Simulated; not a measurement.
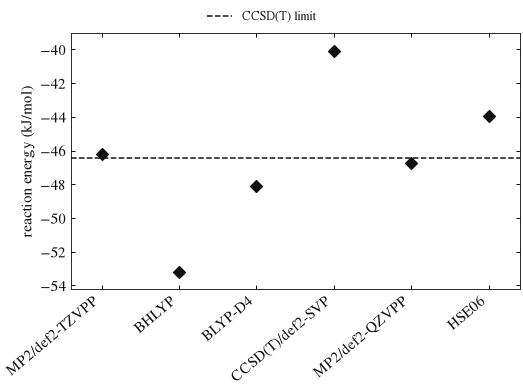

Electronic reaction energy of BSiNH₆ (BN[SiH3]) + C₂H₇BO (CCBO) → C₂H₉BOSi (CCBO[SiH3]) + BNH₄ (BN) (SMILES in brackets) at several levels (functionals in def2-TZVPP unless a basis is named), isolated molecules at PBE0-D4 triple-zeta geometries, minima by their frequencies, no zero-point or thermal terms. The line is frozen-core CCSD(T) at the basis limit (MP2 extrapolated from triple and quadruple zeta, plus CCSD(T) less MP2 in a smaller set). No dispersion term is added to BHLYP and HSE06. The distance of MP2/def2-TZVPP, CCSD(T)/def2-SVP and MP2/def2-QZVPP to the limit includes basis error.

Question: Which level comes closest to the line (CCSD(T) limit), and which misses most?

Answer: Closest MP2/def2-QZVPP (−46.7 kJ/mol) and MP2/def2-TZVPP (−46.2 kJ/mol), against −46.5 kJ/mol; farthest BHLYP (−53.2 kJ/mol).

Question: What do zero-point energy and temperature add?

Answer: Zero-point change −1.5 kJ/mol; at 298.15 K and 1 bar the CCSD(T) limit plus thermal terms gives an enthalpy of reaction of −46.3 and a free energy of −46.2 kJ/mol (harmonic PBE0-D4 modes, ideal gas).

Caveats: one conformer of each flexible molecule.
